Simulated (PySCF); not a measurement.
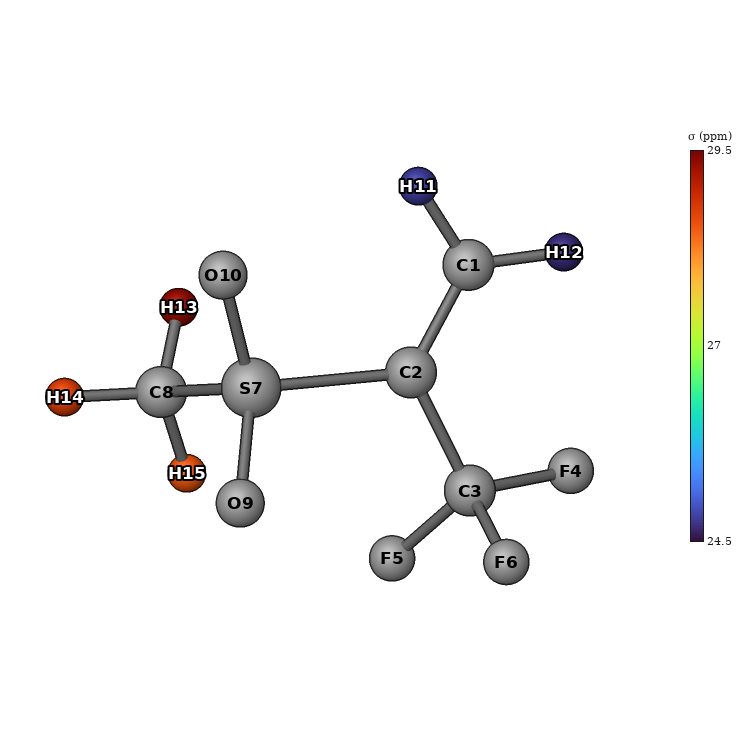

Atoms are coloured by their isotropic NMR shieldings (H only, the others grey). The geometry was computed by an optimisation with GFN2-xTB. No frequency run is at hand to confirm it as a minimum. Properties computed with GIAO PBE0/pcSseg-1 NMR shielding, non-relativistic, gas phase (PySCF 2.14.0).

List the isotropic NMR shieldings of the H atoms.

```
atom  σ (ppm)
 H11    24.80
 H12    24.69
 H13    29.34
 H14    28.70
 H15    28.53
```

Cost: the PBE0/pcSseg-1 NMR shielding run behind this (15 atoms in its input) took 33 s (wall time) on one thread (processor not recorded).
